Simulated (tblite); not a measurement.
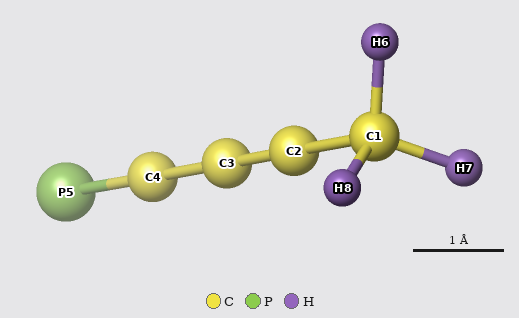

Fig. 1: The starting structure (ball-and-stick view, seen at a tilt; atoms are numbered from 1 in the order of the input). Bond lengths as drawn: C–C 1.21 to 1.44 Å, C–H 1.09 Å and C–P 1.57 Å.

C$_{4}$H$_{3}$P: geometry relaxation

System: C$_{4}$H$_{3}$P.
Method: GFN1-xTB, R-SCC (tblite 0.8.0).

The geometry comes from this level: GFN2-xTB.

### What the program printed
```
step      energy/Eh       max grad     grad norm
   0    -12.567704516    1.403e-02    2.728e-02
   1    -12.567824544    1.411e-02    3.002e-02
   2    -12.568004245    6.967e-03    1.506e-02
   3    -12.568144706    4.083e-03    7.271e-03
   4    -12.568200883    4.252e-03    7.651e-03
   5    -12.568245760    2.875e-03    5.030e-03
   6    -12.568271834    1.235e-03    3.225e-03
   7    -12.568288315    1.192e-03    3.220e-03
   8    -12.568299845    1.023e-03    2.510e-03
   9    -12.568304893    5.230e-04    1.290e-03
  10    -12.568306550    2.806e-04    5.713e-04
  11    -12.568306859    1.802e-04    2.816e-04
  12    -12.568306911    7.296e-05    1.509e-04
  13    -12.568306944    8.708e-05    1.604e-04
  14    -12.568307000    1.441e-04    2.512e-04
  15    -12.568307096    1.938e-04    3.667e-04
  16    -12.568307252    2.221e-04    4.635e-04
  17    -12.568307426    2.315e-04    4.258e-04
  18    -12.568307492    1.465e-04    2.521e-04
  19    -12.568307532    4.024e-05    9.865e-05
  20    -12.568307547    7.394e-05    1.255e-04
  21    -12.568307570    9.456e-05    1.751e-04
  22    -12.568307601    9.537e-05    1.877e-04
  23    -12.568307626    7.236e-05    1.320e-04
  24    -12.568307643    3.996e-05    8.726e-05
  25    -12.568307657    5.448e-05    1.193e-04
  26    -12.568307681    8.577e-05    1.871e-04
  27    -12.568307721    1.164e-04    2.535e-04
  28    -12.568307782    1.324e-04    2.877e-04
  29    -12.568307846    1.011e-04    2.211e-04
  30    -12.568307870    4.473e-05    1.079e-04
  31    -12.568307880    2.096e-05    5.006e-05
converged: True - Optimization terminated successfully.
final geometry (angstrom)
C     -0.379874    -1.036311     1.122965
C     -0.029596    -0.080365     0.087103
C      0.263687     0.719342    -0.779639
C      0.592107     1.614916    -1.749946
P      0.969662     2.644585    -2.865866
H     -0.601625    -0.519634     2.059696
H      0.445903    -1.730161     1.297144
H     -1.260254    -1.612372     0.828541
total energy: -32998.08731237 kJ/mol
HOMO -11.0460 eV
LUMO -7.8484 eV, gap 3.1976 eV
|mu|: 0.4107 D, components -0.0992 -0.2703 0.2929
Charges: C1=-0.0551 C2=-0.0365 C3=-0.0377 C4=-0.0461 P5=+0.0371 H6=+0.0461 H7=+0.0461 H8=+0.0461
```

### Trajectory as extended XYZ (Å, eV, eV/Å), 13 of the 32 frames kept, from step=0 to step=31
```
8
Properties=species:S:1:pos:R:3:forces:R:3 step=0 energy=-341.98466
C    -0.3778   -1.0292    1.1162   -0.0708  -0.1976   0.2103
C    -0.0359   -0.0815    0.0887    0.0791   0.1925  -0.2124
C     0.2609    0.7156   -0.7788   -0.2110  -0.5565   0.5912
C     0.5845    1.5945   -1.7341    0.2554   0.6895  -0.7217
P     0.9682    2.6301   -2.8441    0.0089   0.0273  -0.0415
H    -0.5965   -0.5087    2.0497   -0.0249  -0.0234   0.0825
H     0.4528   -1.7168    1.2830    0.0121  -0.0675   0.0541
H    -1.2562   -1.6040    0.8194   -0.0488  -0.0642   0.0374
8
Properties=species:S:1:pos:R:3:forces:R:3 step=3 energy=-341.99664
C    -0.3796   -1.0342    1.1217   -0.0197  -0.0525   0.0570
C    -0.0362   -0.0831    0.0903    0.0271   0.0535  -0.0616
C     0.2597    0.7128   -0.7762   -0.0173  -0.0341   0.0284
C     0.5875    1.6027   -1.7422    0.0781   0.2100  -0.2065
P     0.9707    2.6371   -2.8520    0.0032   0.0115  -0.0224
H    -0.5974   -0.5096    2.0526   -0.0272  -0.0398   0.0869
H     0.4532   -1.7193    1.2850    0.0031  -0.0762   0.0664
H    -1.2580   -1.6064    0.8208   -0.0473  -0.0724   0.0518
8
Properties=species:S:1:pos:R:3:forces:R:3 step=5 energy=-341.99939
C    -0.3809   -1.0378    1.1255    0.0133   0.0366  -0.0405
C    -0.0359   -0.0834    0.0904    0.0551   0.1327  -0.1478
C     0.2599    0.7141   -0.7781   -0.0140  -0.0286   0.0295
C     0.5899    1.6091   -1.7481    0.0092   0.0256  -0.0142
P     0.9728    2.6429   -2.8588   -0.0070  -0.0167   0.0107
H    -0.5988   -0.5117    2.0571   -0.0166  -0.0601   0.0430
H     0.4533   -1.7232    1.2884   -0.0324  -0.0449   0.0573
H    -1.2604   -1.6101    0.8235   -0.0076  -0.0446   0.0621
8
Properties=species:S:1:pos:R:3:forces:R:3 step=8 energy=-342.00086
C    -0.3805   -1.0367    1.1242    0.0076   0.0180  -0.0213
C    -0.0339   -0.0799    0.0862   -0.0153  -0.0510   0.0526
C     0.2607    0.7173   -0.7818    0.0124   0.0356  -0.0331
C     0.5915    1.6134   -1.7512   -0.0052  -0.0101   0.0143
P     0.9738    2.6458   -2.8627    0.0015   0.0055  -0.0096
H    -0.6005   -0.5176    2.0615    0.0063  -0.0348  -0.0345
H     0.4502   -1.7277    1.2941   -0.0449   0.0194   0.0063
H    -1.2612   -1.6146    0.8296    0.0377   0.0173   0.0254
8
Properties=species:S:1:pos:R:3:forces:R:3 step=10 energy=-342.00104
C    -0.3801   -1.0358    1.1231   -0.0018  -0.0073   0.0066
C    -0.0336   -0.0798    0.0860    0.0016  -0.0035   0.0014
C     0.2609    0.7179   -0.7823   -0.0032  -0.0079   0.0144
C     0.5915    1.6137   -1.7511    0.0010   0.0069  -0.0053
P     0.9738    2.6458   -2.8630    0.0008   0.0036  -0.0071
H    -0.6005   -0.5196    2.0608    0.0021  -0.0028  -0.0109
H     0.4481   -1.7277    1.2951   -0.0083   0.0044  -0.0001
H    -1.2600   -1.6146    0.8314    0.0078   0.0066   0.0009
8
Properties=species:S:1:pos:R:3:forces:R:3 step=13 energy=-342.00106
C    -0.3802   -1.0360    1.1232    0.0009   0.0004  -0.0016
C    -0.0336   -0.0800    0.0861    0.0022  -0.0018  -0.0001
C     0.2609    0.7178   -0.7819    0.0014   0.0045   0.0001
C     0.5915    1.6139   -1.7512   -0.0012   0.0003   0.0022
P     0.9738    2.6459   -2.8633   -0.0014  -0.0021  -0.0008
H    -0.6004   -0.5197    2.0605   -0.0004   0.0018  -0.0004
H     0.4479   -1.7276    1.2952   -0.0001  -0.0030   0.0021
H    -1.2598   -1.6144    0.8314   -0.0014   0.0000  -0.0015
8
Properties=species:S:1:pos:R:3:forces:R:3 step=16 energy=-342.00106
C    -0.3800   -1.0363    1.1232    0.0018   0.0052  -0.0059
C    -0.0328   -0.0804    0.0859   -0.0004  -0.0081   0.0084
C     0.2610    0.7186   -0.7812    0.0044   0.0113  -0.0114
C     0.5913    1.6144   -1.7510   -0.0014  -0.0035   0.0069
P     0.9735    2.6456   -2.8639   -0.0022  -0.0029   0.0007
H    -0.6005   -0.5193    2.0600   -0.0006   0.0011   0.0015
H     0.4475   -1.7283    1.2958    0.0002  -0.0022   0.0012
H    -1.2599   -1.6142    0.8311   -0.0016  -0.0008  -0.0013
8
Properties=species:S:1:pos:R:3:forces:R:3 step=18 energy=-342.00107
C    -0.3799   -1.0365    1.1230    0.0003   0.0031  -0.0026
C    -0.0319   -0.0810    0.0857    0.0004  -0.0037   0.0057
C     0.2613    0.7195   -0.7803    0.0022   0.0034  -0.0075
C     0.5910    1.6149   -1.7505    0.0008  -0.0011   0.0045
P     0.9730    2.6450   -2.8645   -0.0022  -0.0013  -0.0001
H    -0.6005   -0.5189    2.0594   -0.0005  -0.0003   0.0016
H     0.4470   -1.7291    1.2965   -0.0005   0.0001  -0.0004
H    -1.2600   -1.6139    0.8306   -0.0004  -0.0003  -0.0011
8
Properties=species:S:1:pos:R:3:forces:R:3 step=21 energy=-342.00107
C    -0.3799   -1.0363    1.1229   -0.0009  -0.0016   0.0022
C    -0.0317   -0.0810    0.0858    0.0021   0.0035  -0.0022
C     0.2613    0.7194   -0.7804   -0.0006  -0.0049   0.0036
C     0.5911    1.6149   -1.7502    0.0017   0.0019  -0.0013
P     0.9728    2.6448   -2.8645   -0.0014   0.0005  -0.0012
H    -0.6006   -0.5189    2.0595   -0.0004  -0.0007   0.0001
H     0.4470   -1.7291    1.2965   -0.0007   0.0003  -0.0003
H    -1.2600   -1.6139    0.8305    0.0003   0.0009  -0.0009
8
Properties=species:S:1:pos:R:3:forces:R:3 step=23 energy=-342.00107
C    -0.3799   -1.0363    1.1229    0.0000  -0.0013   0.0013
C    -0.0313   -0.0810    0.0860    0.0003   0.0028  -0.0016
C     0.2615    0.7193   -0.7804    0.0009  -0.0021   0.0037
C     0.5913    1.6151   -1.7500    0.0005  -0.0003  -0.0025
P     0.9724    2.6447   -2.8648   -0.0011   0.0009  -0.0003
H    -0.6007   -0.5189    2.0595   -0.0007  -0.0009  -0.0003
H     0.4468   -1.7292    1.2965    0.0000  -0.0005   0.0004
H    -1.2600   -1.6137    0.8303    0.0000   0.0014  -0.0007
8
Properties=species:S:1:pos:R:3:forces:R:3 step=26 energy=-342.00108
C    -0.3799   -1.0364    1.1229    0.0008   0.0019  -0.0020
C    -0.0307   -0.0810    0.0861   -0.0016  -0.0022   0.0039
C     0.2618    0.7195   -0.7801    0.0034   0.0044  -0.0034
C     0.5914    1.6154   -1.7498   -0.0006  -0.0035   0.0001
P     0.9718    2.6446   -2.8652   -0.0011   0.0003   0.0009
H    -0.6008   -0.5189    2.0594   -0.0008  -0.0009   0.0008
H     0.4465   -1.7296    1.2968    0.0003  -0.0006   0.0003
H    -1.2601   -1.6135    0.8299   -0.0004   0.0006  -0.0006
8
Properties=species:S:1:pos:R:3:forces:R:3 step=28 energy=-342.00108
C    -0.3799   -1.0365    1.1230    0.0005   0.0036  -0.0032
C    -0.0301   -0.0808    0.0865   -0.0015  -0.0049   0.0060
C     0.2627    0.7195   -0.7797    0.0037   0.0067  -0.0068
C     0.5917    1.6153   -1.7498   -0.0011  -0.0041   0.0019
P     0.9708    2.6445   -2.8657   -0.0008  -0.0002   0.0012
H    -0.6012   -0.5192    2.0594   -0.0002  -0.0004   0.0017
H     0.4462   -1.7300    1.2971   -0.0001   0.0001  -0.0004
H    -1.2602   -1.6129    0.8292   -0.0004  -0.0008  -0.0005
8
Properties=species:S:1:pos:R:3:forces:R:3 step=31 energy=-342.00108
C    -0.3799   -1.0363    1.1230   -0.0008   0.0003   0.0003
C    -0.0296   -0.0804    0.0871    0.0011  -0.0003  -0.0003
C     0.2637    0.7193   -0.7796    0.0001   0.0001   0.0007
C     0.5921    1.6149   -1.7499   -0.0004  -0.0002  -0.0006
P     0.9697    2.6446   -2.8659    0.0001   0.0002   0.0001
H    -0.6016   -0.5196    2.0597    0.0004   0.0002   0.0007
H     0.4459   -1.7302    1.2971   -0.0008   0.0007  -0.0006
H    -1.2603   -1.6124    0.8285    0.0002  -0.0010  -0.0003
```

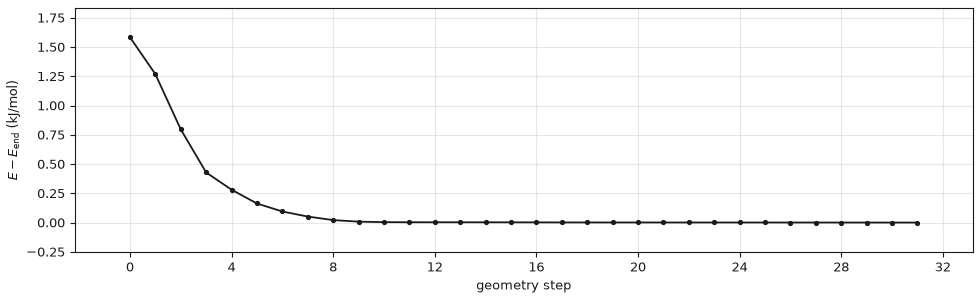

Fig. 2: Progress of the relaxation, step by step (steps are counted from 0).

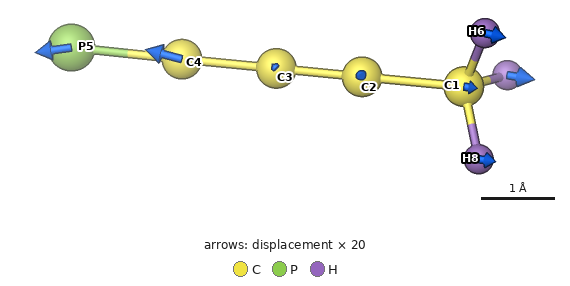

Fig. 3: The starting structure with the displacements as blue arrows, magnified 20 times (ball-and-stick view, seen at an oblique angle). The two geometries are laid on each other by the best rigid fit. After 31 geometry steps the energy has fallen by 1.58 kJ/mol. Largest force component: 0.72 eV/Å at the start, 0.0011 eV/Å at the end. C4 moves most after the best rigid fit: 0.027 Å. Largest moves by element: C 0.027 Å, P 0.026 Å, H 0.021 Å. Among the contacts that change: C3–C4 1.338 → 1.361 Å, C1–C2 1.439 → 1.452 Å. (Atoms are counted from 1 in the order of the input.)

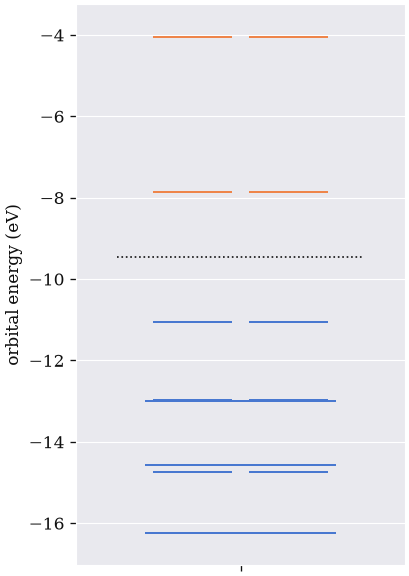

Fig. 4: Orbital energies near the frontier; the dotted line parts filled from empty levels, and levels within 0.02 eV of each other stand side by side. Highest filled −11.05 eV, lowest empty −7.85 eV, 3.20 eV apart.

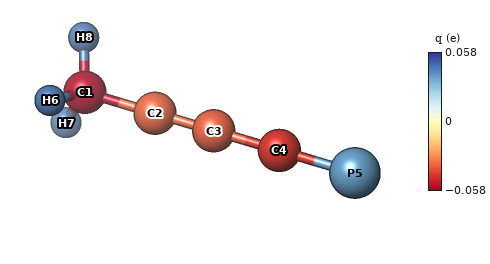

Fig. 5: Mulliken charges, as the colour of each atom (ball-and-stick view, seen at a tilt; atoms are numbered from 1 in the order of the input). By element: C −0.06 to −0.04, P +0.04 and H +0.05 e.

This output came from the following input.

### The input (run.py)
```python
import json
import numpy as np
from tblite.interface import Calculator
from tblite.interface import symbols_to_numbers
from scipy.optimize import minimize

symbols = list(map(str, np.loadtxt("molecule.xyz", skiprows=2, usecols=0, dtype=str, ndmin=1)))
numbers = np.array(symbols_to_numbers(symbols))
positions = np.loadtxt("molecule.xyz", skiprows=2, usecols=(1, 2, 3), ndmin=2) / 0.5291772

tb = Calculator("GFN1-xTB", numbers, positions, charge=0, uhf=0)
tb.set("verbosity", 0)
tb.set("accuracy", 0.01)
last, frames, energies, grads = [None], [], [], []

def fun(x):
    tb.update(x.reshape(-1, 3))
    last[0] = tb.singlepoint(last[0])
    return float(last[0].get('energy')), last[0].get('gradient').ravel()

def show(x):
    e, g = fun(x)
    frames.append(x.reshape(-1, 3).tolist())
    energies.append(e)
    grads.append(g.reshape(-1, 3).tolist())
    print(f"{len(energies) - 1:4d} {e:16.9f} {np.abs(g).max():12.3e} {np.linalg.norm(g):12.3e}")

print("step      energy/Eh       max grad     grad norm")
show(positions.ravel())
opt = minimize(fun, positions.ravel(), jac=True, method="BFGS", callback=show, options={"gtol": 3e-05, "maxiter": 500})
print("converged:", opt.success, "-", opt.message)
fun(opt.x)
result = last[0]
final = opt.x.reshape(-1, 3)
print("final geometry (angstrom)")
for s, p in zip(symbols, final * 0.529177210903):
    print(f"{s:<2} {p[0]:12.6f} {p[1]:12.6f} {p[2]:12.6f}")
print(f"total energy: {result.get('energy') * 2625.4996:.8f} kJ/mol")
eps = np.atleast_2d(result.get("orbital-energies")) * 27.211386
occ = np.atleast_2d(result.get("orbital-occupations"))
filled = occ.sum(axis=0) if eps.shape[0] == 1 else occ[0]
homo = np.nonzero(filled > 0.5)[0].max()
print(f"HOMO {eps[0, homo]:.4f} eV")
if homo + 1 < eps.shape[1]:
    print(f"LUMO {eps[0, homo + 1]:.4f} eV, gap {eps[0, homo + 1] - eps[0, homo]:.4f} eV")
mu = result.get("dipole") * 2.541746
print(f"|mu|: {np.linalg.norm(mu):.4f} D, components " + " ".join(f"{c:.4f}" for c in mu))
q = result.get("charges")
print("Charges:", " ".join(f"{s}{i + 1}={c:+.4f}" for i, (s, c) in enumerate(zip(symbols, q))))
out = {k: np.asarray(result.get(k)).tolist() for k in ("energy", "gradient", "charges", "dipole", "orbital-energies", "orbital-occupations")}
out.update(symbols=symbols, positions=(positions * 0.529177210903).tolist(), final=final.tolist(), frames=frames, step_energies=energies, grads=grads, success=bool(opt.success))
json.dump(out, open("results.json", "w"))
```

### File molecule.xyz
```
8

C     -0.377780    -1.029180     1.116250
C     -0.035860    -0.081530     0.088730
C      0.260920     0.715600    -0.778760
C      0.584460     1.594480    -1.734130
P      0.968190     2.630100    -2.844120
H     -0.596500    -0.508660     2.049670
H      0.452790    -1.716800     1.282950
H     -1.256210    -1.604010     0.819410
```

Run as:
```bash
python run.py
```

### Key numbers

```tsv
quantity	value
outcome	converged
total energy	−12.568308 hartree
basis functions	31
largest force	0.001 eV/Å
HOMO	−11.05 eV
LUMO	−7.85 eV
dipole moment	0.41 D
hardware	1 thread of Intel Xeon @ 2.50GHz (Skylake/Cascade Lake), 189 GiB of memory available, shared host
wall time	1.7 s
peak memory	0.084 GiB
```
